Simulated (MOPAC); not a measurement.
Run report: SnBrClF2 (charge +1), geometry relaxation (part 1 of 2)

- system: SnBrClF2, charge +1, multiplicity 2
- method: PM6-D3H4, unrestricted, dispersion D3H4 (MOPAC 23.2.5)

The geometry was optimised with PM6-D3H4.

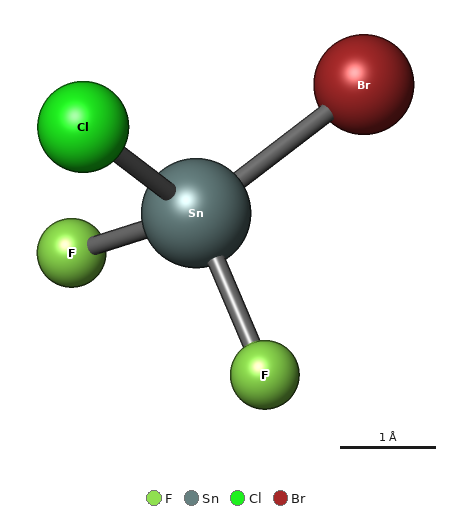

*The starting structure (ball-and-stick view, seen at a tilt). Sticks mark near contacts.*

**Input (job.mop)**
```
DISP UHF DOUBLET CYCLES=300 CHARGE=1 GNORM=0.05 PM6-D3H4 THREADS=1 AUX(PRECISION=6)
BrClF2Sn, PM6-D3H4

F     -0.131818 +1    -0.327055 +1     1.951911 +1
Sn     0.035764 +1    -0.033578 +1     0.020096 +1
F      1.558970 +1    -1.099479 +1    -0.604149 +1
Cl    -1.835747 +1    -0.964326 +1    -0.937744 +1
Br     0.416261 +1     2.293389 +1    -0.430506 +1
```

Launch command:
```bash
mopac job.mop
```

**What the program printed**
```
MOPAC v23.2.5
PM6-D3H4 CALCULATION RESULTS

 *  PM6-D3H4   - CORRECT DISPERSION AND HYDROGEN BOND TERMS USING THE D3H4 METHOD
 *  DOUBLET    - SPIN STATE DEFINED AS A DOUBLET
 *  UHF        - UNRESTRICTED HARTREE-FOCK CALCULATION
 *
 *
 *
 *                 CHARGE ON SYSTEM = +1
 *
 *
 *
 *  THREADS=1  - MULTI-THREADING NOT USED
 *  CYCLES=    - DO A MAXIMUM OF 300 STEPS
 *  GNORM      - EXIT WHEN GRADIENT NORM DROPS BELOW 0.050
 *  AUX        - OUTPUT AUXILIARY INFORMATION
 *  DISP       - PRINT DISPERSION AND HYDROGEN BOND ENERGIES
DISP UHF DOUBLET CYCLES=300 CHARGE=1 GNORM=0.05 PM6-D3H4 THREADS=1 AUX(PRECISION=6)
 BrClF2Sn, PM6-D3H4

   ATOM   CHEMICAL          X               Y               Z
  NUMBER   SYMBOL      (ANGSTROMS)     (ANGSTROMS)     (ANGSTROMS)

     1       F         -0.13181800  *  -0.32705500  *   1.95191100  *
     2      Sn          0.03576400  *  -0.03357800  *   0.02009600  *
     3       F          1.55897000  *  -1.09947900  *  -0.60414900  *
     4      Cl         -1.83574700  *  -0.96432600  *  -0.93774400  *
     5      Br          0.41626100  *   2.29338900  *  -0.43050600  *

          CARTESIAN COORDINATES

    NO.       ATOM           X           Y           Z

     1         F         -0.1318     -0.3271      1.9519
     2        Sn          0.0358     -0.0336      0.0201
     3         F          1.5590     -1.0995     -0.6041
     4        Cl         -1.8357     -0.9643     -0.9377
     5        Br          0.4163      2.2934     -0.4305

           Empirical Formula: F2 Sn Cl Br  =     5 atoms

      MOLECULAR POINT GROUP   :   Cs

 DOUBLET STATE CALCULATION

          UHF CALCULATION, NO. OF ALPHA ELECTRONS =   16
                           NO. OF BETA  ELECTRONS =   15

          Geometry optimization using EF

          DIAGONAL MATRIX USED AS START HESSIAN
```

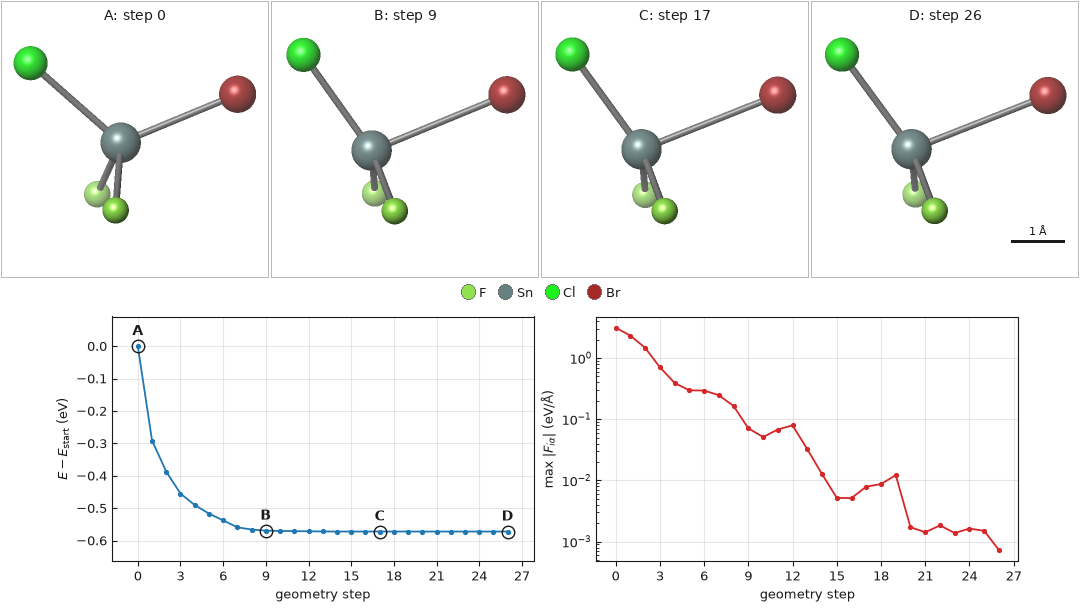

*Frames of the relaxation (ball-and-stick view, seen at a tilt) above the curves, on which the letters mark them (steps are counted from 0).*

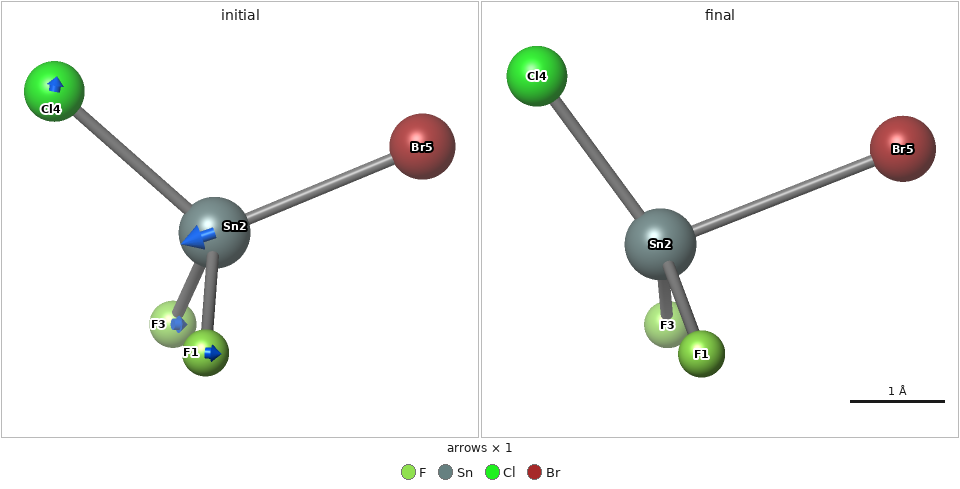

*Before (left) and after (right) the relaxation, at one scale (ball-and-stick view, seen at a tilt). The blue arrows give the displacements, at true length.*

The atom that moves furthest after the best rigid fit is Sn2 (0.38 Å). By element the largest moves are Sn 0.38 Å, F 0.17 Å, Cl 0.16 Å, Br 0.02 Å. Distances before and after: Sn2–Br5 2.401 → 2.780 Å, Sn2–Cl4 2.299 → 2.244 Å, F1–Sn2 1.961 → 1.939 Å. Among the angles that change: F1–Sn2–Br5 110.1° → 93.5°, F1–Sn2–Cl4 106.3° → 120.2°, Cl4–Sn2–Br5 116.3° → 105.2°. The energy falls by 0.572 eV in 26 geometry steps. Largest force component: 3.1 eV/Å at the start, 0.00073 eV/Å at the end. (Atoms are counted from 1 in the order of the input.)

```
 CYCLE:     1 TIME:   0.008 TIME LEFT:  2.00D  GRAD.:    88.690 HEAT:  94.50526
 CYCLE:     2 TIME:   0.000 TIME LEFT:  2.00D  GRAD.:    73.722 HEAT:  87.79028
 CYCLE:     3 TIME:   0.008 TIME LEFT:  2.00D  GRAD.:    52.256 HEAT:  85.57788
 CYCLE:     4 TIME:   0.000 TIME LEFT:  2.00D  GRAD.:    27.951 HEAT:  84.01334
 CYCLE:     5 TIME:   0.000 TIME LEFT:  2.00D  GRAD.:    14.391 HEAT:  83.20019
 CYCLE:     6 TIME:   0.008 TIME LEFT:  2.00D  GRAD.:    11.889 HEAT:  82.58955
 CYCLE:     7 TIME:   0.000 TIME LEFT:  2.00D  GRAD.:    11.000 HEAT:  82.10843
 CYCLE:     8 TIME:   0.000 TIME LEFT:  2.00D  GRAD.:     8.400 HEAT:  81.61232
 CYCLE:     9 TIME:   0.008 TIME LEFT:  2.00D  GRAD.:     6.812 HEAT:  81.45579
 CYCLE:    10 TIME:   0.000 TIME LEFT:  2.00D  GRAD.:     3.500 HEAT:  81.37363
 CYCLE:    11 TIME:   0.000 TIME LEFT:  2.00D  GRAD.:     2.296 HEAT:  81.35819
 CYCLE:    12 TIME:   0.008 TIME LEFT:  2.00D  GRAD.:     2.404 HEAT:  81.34233
 CYCLE:    13 TIME:   0.000 TIME LEFT:  2.00D  GRAD.:     2.493 HEAT:  81.33093
 CYCLE:    14 TIME:   0.000 TIME LEFT:  2.00D  GRAD.:     1.309 HEAT:  81.31572
 CYCLE:    15 TIME:   0.008 TIME LEFT:  2.00D  GRAD.:     0.435 HEAT:  81.31363
 CYCLE:    16 TIME:   0.000 TIME LEFT:  2.00D  GRAD.:     0.209 HEAT:  81.31319
 CYCLE:    17 TIME:   0.000 TIME LEFT:  2.00D  GRAD.:     0.211 HEAT:  81.31307
 CYCLE:    18 TIME:   0.008 TIME LEFT:  2.00D  GRAD.:     0.290 HEAT:  81.31280
 CYCLE:    19 TIME:   0.000 TIME LEFT:  2.00D  GRAD.:     0.302 HEAT:  81.31258
 CYCLE:    20 TIME:   0.008 TIME LEFT:  2.00D  GRAD.:     0.477 HEAT:  81.31523
 CYCLE:    21 TIME:   0.000 TIME LEFT:  2.00D  GRAD.:     0.085 HEAT:  81.31147
 CYCLE:    22 TIME:   0.008 TIME LEFT:  2.00D  GRAD.:     0.072 HEAT:  81.31144
 CYCLE:    23 TIME:   0.000 TIME LEFT:  2.00D  GRAD.:     0.075 HEAT:  81.31140
 CYCLE:    24 TIME:   0.000 TIME LEFT:  2.00D  GRAD.:     0.060 HEAT:  81.31140
 CYCLE:    25 TIME:   0.000 TIME LEFT:  2.00D  GRAD.:     0.061 HEAT:  81.31138
 CYCLE:    26 TIME:   0.008 TIME LEFT:  2.00D  GRAD.:     0.058 HEAT:  81.31137
 CYCLE:    27 TIME:   0.000 TIME LEFT:  2.00D  GRAD.:     0.030 HEAT:  81.31135

     GRADIENT =  0.02952 IS LESS THAN CUTOFF =  0.05000

 -------------------------------------------------------------------------------
 DISP UHF DOUBLET CYCLES=300 CHARGE=1 GNORM=0.05 PM6-D3H4 THREADS=1 AUX(PRECISION=6)
 BrClF2Sn, PM6-D3H4

     GEOMETRY OPTIMISED USING EIGENVECTOR FOLLOWING (EF).
     SCF FIELD WAS ACHIEVED

                              PM6-D3H4 CALCULATION

          FINAL HEAT OF FORMATION =         81.31135 KCAL/MOL =     340.20670 KJ/MOL

          TOTAL ENERGY            =     -34387.01640 KCAL/MOL = ELECTRONIC ENERGY + CORE-CORE REPULSION
          ENERGY OF ATOMS         =      34468.84829 KCAL/MOL
                              SUM =         81.83189 KCAL/MOL
          DISPERSION ENERGY       =         -0.52054 KCAL/MOL
                              SUM =         81.31135 KCAL/MOL = FINAL HEAT OF FORMATION

          TOTAL ENERGY            =      -1491.16216 EV
          ELECTRONIC ENERGY       =      -3213.50372 EV
          CORE-CORE REPULSION     =       1722.34156 EV
          COSMO AREA              =        143.55 SQUARE ANGSTROMS
          COSMO VOLUME            =        137.98 CUBIC ANGSTROMS

          GRADIENT NORM           =          0.02952          =       0.01320 PER ATOM
          IONIZATION POTENTIAL    =         16.859262 EV
          ALPHA SOMO LUMO (EV)    =        -16.860 -7.777
          BETA  SOMO LUMO (EV)    =        -16.859 -9.375
          NO. OF ALPHA ELECTRONS  =         16
          NO. OF BETA  ELECTRONS  =         15
          MOLECULAR WEIGHT        =        272.0438         POINT GROUP:  Cs

          MOLECULAR DIMENSIONS (Angstroms)

            Atom       Atom       Distance
           Br     5   Cl     4     4.00425
            F     3    F     1     3.26008
            F     3   Br     5     2.44786

          SCF CALCULATIONS        =         30

          WALL-CLOCK TIME         =      0.086 SECONDS
          COMPUTATION TIME        =      0.084 SECONDS

   ATOM   CHEMICAL          X               Y               Z
  NUMBER   SYMBOL      (ANGSTROMS)     (ANGSTROMS)     (ANGSTROMS)

     1       F         -0.04945775  *  -0.08635402  *   1.99687267  *
     2      Sn         -0.02172887  *  -0.33610777  *   0.07378986  *
     3       F          1.69546408  *  -0.89069966  *  -0.63683612  *
     4      Cl         -1.91206861  *  -0.83654643  *  -1.02749970  *
     5      Br          0.43045394  *   2.35781764  *  -0.44214519  *

                             CARTESIAN COORDINATES

   1    F       -0.049457749    -0.086354017     1.996872671
   2   Sn       -0.021728866    -0.336107768     0.073789862
   3    F        1.695464075    -0.890699663    -0.636836115
   4   Cl       -1.912068611    -0.836546430    -1.027499700
   5   Br        0.430453940     2.357817645    -0.442145187

           Empirical Formula: F2 Sn Cl Br  =     5 atoms

      MOLECULAR POINT GROUP   :   Cs

          ALPHA EIGENVALUES
 -44.37885 -44.24010 -32.96279 -31.92832 -22.68668 -20.75772 -20.61590 -20.45403
 -20.23144 -19.36838 -19.17936 -18.77123 -18.52165 -17.69825 -16.93562 -16.85986
  -7.77745  -5.40196  -3.80929  -3.43495  82.66985  83.00370  83.11255  84.28849
  84.28864 101.99546 102.11399 102.77705 103.69028 103.82513

           BETA EIGENVALUES
 -44.38280 -44.24400 -31.92619 -27.94266 -22.60418 -20.72191 -20.59666 -20.45123
 -20.23046 -19.16586 -18.94400 -18.11497 -17.14707 -16.86308 -16.85926  -9.37516
  -7.73589  -5.35785  -3.78937  -3.44288  82.67265  83.00700  83.11434  84.28842
  84.28916 104.12822 104.13708 105.20050 105.81164 106.06602

              NET ATOMIC CHARGES AND DIPOLE CONTRIBUTIONS

  ATOM NO.   TYPE          CHARGE      No. of ELECS.   s-Pop       p-Pop       d-Pop
    1          F          -0.413740        7.4137     1.97853     5.43521
    2         Sn           1.775823        2.2242     1.03153     1.19265
    3          F          -0.413560        7.4136     1.97853     5.43503
    4         Cl          -0.220312        7.2203     1.99783     5.21977     0.00271
    5         Br           0.271789        6.7282     1.99387     4.73186     0.00248
 DIPOLE           X         Y         Z       TOTAL
 POINT-CHG.    -0.787     1.267    -0.908     1.746
 HYBRID         0.031     0.129    -0.018     0.134
 SUM           -0.756     1.396    -0.926     1.838

          ATOMIC ORBITAL ELECTRON POPULATIONS

     Atom    s        px        py        pz      x^2-y^2     xz        z^2       yz        xy
    1  F   1.97853   1.98664   1.97087   1.47770
    2 Sn   1.03153   0.47161   0.28782   0.43321
    3  F   1.97853   1.58158   1.93804   1.91542
    4 Cl   1.99783   1.49372   1.91729   1.80876   0.00070   0.00094   0.00033   0.00019   0.00055
    5 Br   1.99387   1.31528   1.74982   1.66676   0.00104   0.00032   0.00033   0.00039   0.00040

                    (SZ)    =    0.500000
                    (S**2)  =    0.752358

          ATOMIC ORBITAL SPIN POPULATIONS

    Atom   Total    s     px     py     pz   x^2-y^2  xz     z^2    yz     xy
         Atomic
    1  F -0.0015 -0.000  0.000 -0.000 -0.001
    2 Sn -0.0170 -0.002 -0.001 -0.013 -0.001
    3  F -0.0016 -0.000 -0.001 -0.001  0.000
    4 Cl  0.0006 -0.000  0.001 -0.001  0.001  0.000 -0.000  0.000 -0.000 -0.000
    5 Br  1.0196  0.002  0.674  0.023  0.321 -0.000 -0.000  0.000  0.000  0.000

 *                    *
 * JOB ENDED NORMALLY *
 *                    *

 TOTAL JOB TIME:             0.09 SECONDS

 == MOPAC DONE ==
```

**Trajectory as extended XYZ (Å, eV, eV/Å), 27 frames, from step=0 to step=26**
```
5
Properties=species:S:1:pos:R:3:forces:R:3 step=0 energy=4.09814
F    -0.1318   -0.3271    1.9519    0.1099   0.3988  -0.2624
Sn    0.0358   -0.0336    0.0201   -0.7002  -3.1394   0.4844
F     1.5590   -1.0995   -0.6041   -0.0760   0.4832   0.0183
Cl   -1.8357   -0.9643   -0.9377    0.3526   0.4791   0.0892
Br    0.4163    2.2934   -0.4305    0.3137   1.7783  -0.3296
5
Properties=species:S:1:pos:R:3:forces:R:3 step=1 energy=3.80695
F    -0.1287   -0.3035    1.9151   -0.0863   0.1221   2.3200
Sn    0.0219   -0.1576    0.0630   -0.6575  -0.4802  -1.7391
F     1.5583   -1.0679   -0.6102    0.8677  -0.1542  -0.3502
Cl   -1.8261   -0.9288   -0.9419   -0.2028   0.1674  -0.1779
Br    0.4255    2.3940   -0.4591    0.0789   0.3448  -0.0529
```
